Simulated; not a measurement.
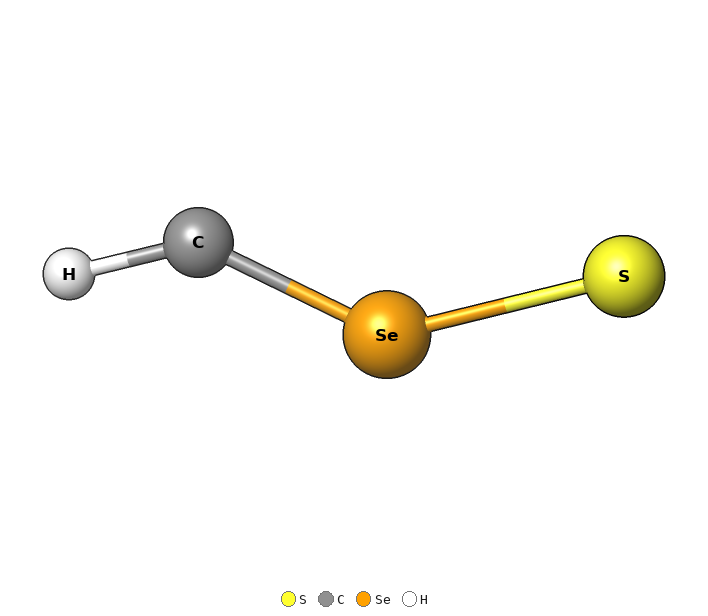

Ball-and-stick drawing of a structure.

State: charge +1, singlet. The computed structure is the end point of a PBE0-D4/def2-TZVP optimisation. No frequency run is at hand to confirm it as a minimum.

Description:

Formula CHSSe(+). The point group is Cs. All atoms lie on one plane. Coordination: 1 C bent; 1 Se bent.

Run time: a run of the PBE0-D4/def2-TZVP calculation behind this (4 atoms in its input) took 14 s of wall time on 2 threads of Arm Neoverse V2. The host was shared with other jobs. The program was a development build.
